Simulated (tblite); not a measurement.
# AlSiNH5Cl (SMILES [AlH2][NH][SiH2]Cl): GFN2-xTB

Aim: the vertical singlet–triplet gap of AlSiNH5Cl at GFN2-xTB, from 2 runs. Input form: a Python script.

The calculation is run with tblite 0.8.0.

35 further runs of the same task are left out: 35 set aside as unsound or not needed.

## 1. The system as given

AlSiNH5Cl has 9 atoms, charge 0, and is taken as a singlet. As SMILES, `[AlH2][NH][SiH2]Cl`. Geometry: a GFN2-xTB relaxation, a rough one for these elements and not checked as a minimum. This is one conformer, not always the lowest.

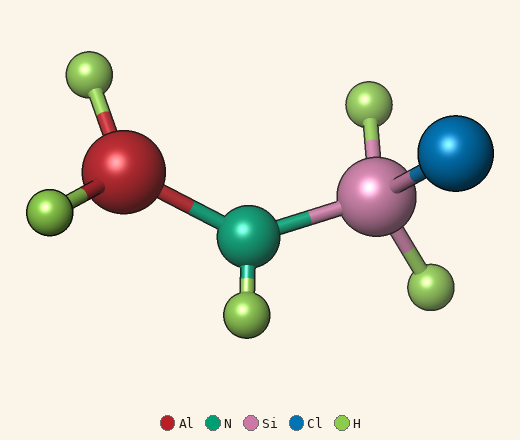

Viewed from a chosen angle; aluminium red, nitrogen teal, silicon pink, chlorine blue, hydrogen green.

## 2. Energy and forces at GFN2-xTB

File run.py:

```python
"""GFN2-xTB energy and gradient"""
import json
import numpy as np
from tblite.interface import Calculator

symbols = ["Al", "N", "Si", "Cl", "H", "H", "H", "H", "H"]
numbers = np.array([13, 7, 14, 17, 1, 1, 1, 1, 1])
positions = np.array([  # bohr
    [-0.345725, 3.454873, -0.183851],
    [-0.575970, 0.232323, 0.885979],
    [0.165086, -2.732393, -0.350752],
    [3.846443, -3.527023, 0.239145],
    [-0.830119, 4.189504, -2.957762],
    [0.418650, 5.549502, 1.691078],
    [-1.069283, 0.099003, 2.740519],
    [-1.344540, -4.606207, 1.003974],
    [-0.264543, -2.659601, -3.068329],
])

xtb = Calculator("GFN2-xTB", numbers, positions, charge=0, uhf=0)
xtb.set("accuracy", 0.1)
xtb.add("spin-polarization", 1.0)
res = xtb.singlepoint()

print(f"E(total): {res.get('energy') * 2625.4996:.8f} kJ/mol")
eps = np.atleast_2d(res.get("orbital-energies")) * 27.211386
occ = np.atleast_2d(res.get("orbital-occupations"))
filled = occ.sum(axis=0) if eps.shape[0] == 1 else occ[0]
homo = np.nonzero(filled > 0.5)[0].max()
print("  MO   occupation   energy/eV")
for i in range(max(0, homo - 4), min(eps.shape[1], homo + 5)):
    print(f"{i + 1:4d} {filled[i]:10.4f} {eps[0, i]:12.4f}")
mu = res.get("dipole") * 2.541746
print(f"Dipole moment: {np.linalg.norm(mu):.4f} D, components " + " ".join(f"{c:.4f}" for c in mu))
q = res.get("charges")
g = res.get("gradient")
print("atom     charge      dE/dx        dE/dy        dE/dz   (Eh/bohr)")
for i, s in enumerate(symbols):
    print(f"{s:<2}{i + 1:<3} {q[i]:9.4f} {g[i, 0]:12.7f} {g[i, 1]:12.7f} {g[i, 2]:12.7f}")
print(f"gradient norm {np.linalg.norm(g):.6f} Eh/bohr")
out = {k: np.asarray(res.get(k)).tolist() for k in ("energy", "gradient", "charges", "dipole", "orbital-energies", "orbital-occupations")}
out.update(symbols=symbols, positions=(positions * 0.529177210903).tolist())
json.dump(out, open("results.json", "w"))
```

On the command line:

```
$ python run.py
```

Standard output:

```text
------------------------------------------------------------
  cycle        total energy    energy error   density error
------------------------------------------------------------
      1     -12.59608397723  -1.2679966E+01   4.5450975E-01
      2     -12.88997005313  -2.9388608E-01   3.0362661E-01
      3     -12.90232011461  -1.2350061E-02   1.3632037E-01
      4     -12.90990205329  -7.5819387E-03   2.8764796E-02
      5     -12.91408901197  -4.1869587E-03   2.4093576E-02
      6     -12.91611169934  -2.0226874E-03   5.8170401E-03
      7     -12.91611421227  -2.5129361E-06   3.5294147E-03
      8     -12.91609872679   1.5485482E-05   3.1938851E-03
      9     -12.91616948233  -7.0755540E-05   7.4117813E-04
     10     -12.91617273378  -3.2514509E-06   6.0153820E-04
     11     -12.91617384359  -1.1098134E-06   3.6940703E-04
     12     -12.91617430214  -4.5854513E-07   1.3999578E-04
     13     -12.91617438070  -7.8556358E-08   4.1953804E-05
     14     -12.91617438800  -7.3067632E-09   2.2923777E-05
     15     -12.91617439001  -2.0044109E-09   1.4975200E-05
     16     -12.91617439072  -7.1156769E-10   7.5402916E-06
     17     -12.91617439089  -1.7250379E-10   1.5128559E-06
------------------------------------------------------------

 total:                                   0.068 sec
E(total): -33911.41069681 kJ/mol
  MO   occupation   energy/eV
   8     1.0000     -11.9614
   9     1.0000     -11.5951
  10     1.0000     -11.5035
  11     1.0000     -11.2294
  12     1.0000     -10.9884
  13     0.0000      -6.1794
  14     0.0000      -5.4184
  15     0.0000      -5.3232
  16     0.0000      -5.0909
Dipole moment: 2.1539 D, components -2.1072 -0.1108 0.4320
atom     charge      dE/dx        dE/dy        dE/dz   (Eh/bohr)
Al1      0.3931   -0.0003089   -0.0000726   -0.0000128
N 2     -0.4361    0.0001873    0.0000833   -0.0002916
Si3      0.5292    0.0000436   -0.0000274   -0.0000329
Cl4     -0.2533    0.0000171   -0.0000265   -0.0000004
H 5     -0.1416    0.0000858    0.0000049   -0.0000626
H 6     -0.1474    0.0001010    0.0001050    0.0001036
H 7      0.1793   -0.0000624   -0.0000147    0.0002736
H 8     -0.0640   -0.0000557   -0.0000443    0.0000334
H 9     -0.0592   -0.0000079   -0.0000078   -0.0000104
gradient norm 0.000601 Eh/bohr
```

Run time: 0.94 s. Hardware: 1 thread of Intel Xeon at 2.50GHz (Skylake/Cascade Lake), shared host.

## 3. The triplet

File start.xyz:

```xyz
9
start geometry
Al    -0.182950     1.828240    -0.097290
N     -0.304790     0.122940     0.468840
Si     0.087360    -1.445920    -0.185610
Cl     2.035450    -1.866420     0.126550
H     -0.439280     2.216990    -1.565180
H      0.221540     2.936670     0.894880
H     -0.565840     0.052390     1.450220
H     -0.711500    -2.437500     0.531280
H     -0.139990    -1.407400    -1.623690
```

File run.py:

```python
# GFN2-xTB energy and gradient
import json
import numpy as np
from tblite.interface import Calculator
from tblite.interface import symbols_to_numbers

symbols = list(map(str, np.loadtxt("start.xyz", skiprows=2, usecols=0, dtype=str, ndmin=1)))
numbers = np.array(symbols_to_numbers(symbols))
positions = np.loadtxt("start.xyz", skiprows=2, usecols=(1, 2, 3), ndmin=2) / 0.529177210903

tb = Calculator("GFN2-xTB", numbers, positions, charge=0, uhf=2)
tb.set("verbosity", 0)
tb.set("accuracy", 0.1)
tb.add("spin-polarization", 1.0)
sp = tb.singlepoint()

print(f"Energy: {sp.get('energy'):.8f} Eh")
eps = np.atleast_2d(sp.get("orbital-energies")) * 27.211386
occ = np.atleast_2d(sp.get("orbital-occupations"))
filled = occ.sum(axis=0) if eps.shape[0] == 1 else occ[0]
homo = np.nonzero(filled > 0.5)[0].max()
print("  MO   occupation   energy/eV")
for i in range(max(0, homo - 4), min(eps.shape[1], homo + 5)):
    print(f"{i + 1:4d} {filled[i]:10.4f} {eps[0, i]:12.4f}")
mu = sp.get("dipole") * 2.541746
print(f"Dipole moment: {np.linalg.norm(mu):.4f} D, components " + " ".join(f"{c:.4f}" for c in mu))
q = sp.get("charges")
g = sp.get("gradient")
print("atom     charge      dE/dx        dE/dy        dE/dz   (Eh/bohr)")
for i, s in enumerate(symbols):
    print(f"{s:<2}{i + 1:<3} {q[i]:9.4f} {g[i, 0]:12.7f} {g[i, 1]:12.7f} {g[i, 2]:12.7f}")
print(f"gradient norm {np.linalg.norm(g):.6f} Eh/bohr")
out = {k: np.asarray(sp.get(k)).tolist() for k in ("energy", "gradient", "charges", "dipole", "orbital-energies", "orbital-occupations")}
out.update(symbols=symbols, positions=(positions * 0.529177210903).tolist())
json.dump(out, open("results.json", "w"))
```

On the command line:

```
$ python run.py
```

Standard output:

```text
Energy: -12.74751068 Eh
  MO   occupation   energy/eV
   9     1.0000     -12.0152
  10     1.0000     -11.5849
  11     1.0000     -11.4622
  12     1.0000     -11.2512
  13     1.0000      -6.6313
  14     0.0000      -5.7639
  15     0.0000      -5.2659
  16     0.0000      -4.9701
  17     0.0000      -4.4285
Dipole moment: 2.1884 D, components -1.9476 0.9851 0.1595
atom     charge      dE/dx        dE/dy        dE/dz   (Eh/bohr)
Al1      0.2278    0.0006237    0.0029295   -0.0006423
N 2     -0.4261    0.0001737    0.0241045   -0.0088358
Si3      0.5195    0.0006333    0.0027305   -0.0004482
Cl4     -0.2491   -0.0004302    0.0003471   -0.0006263
H 5     -0.0386    0.0062308   -0.0081650    0.0253968
H 6     -0.0462   -0.0080836   -0.0202790   -0.0164204
H 7      0.1601    0.0015596    0.0002015    0.0017311
H 8     -0.0752   -0.0004086   -0.0005565    0.0006165
H 9     -0.0720   -0.0002988   -0.0013125   -0.0007716
gradient norm 0.046719 Eh/bohr
```

It took 1.3 s on 1 thread of Intel Xeon at 2.50GHz (Skylake/Cascade Lake), shared host.

## 4. Results

Level: GFN2-xTB.

```
                                        quantity         value
                           singlet: total energy  -12.91617 Eh
                          singlet: dipole moment        2.15 D
                            singlet: HOMO energy     -10.99 eV
                            singlet: LUMO energy      -6.18 eV
                          singlet: HOMO–LUMO gap       4.81 eV
               singlet: largest force on an atom    0.018 eV/Å
                           triplet: total energy  -12.74751 Eh
                          triplet: dipole moment        2.19 D
  triplet: HOMO energy (as the program lists it)      -6.63 eV
  triplet: LUMO energy (as the program lists it)      -5.76 eV
               triplet: largest force on an atom    1.409 eV/Å
vertical energy of the triplet above the singlet      4.590 eV
```

**Reading.** At this shape the triplet lies 4.59 eV (106 kcal/mol) above the singlet. Mulliken charges (singlet) run from -0.44 on N2 to +0.53 on Si3. Mulliken charges (triplet) run from -0.43 on N2 to +0.52 on Si3.
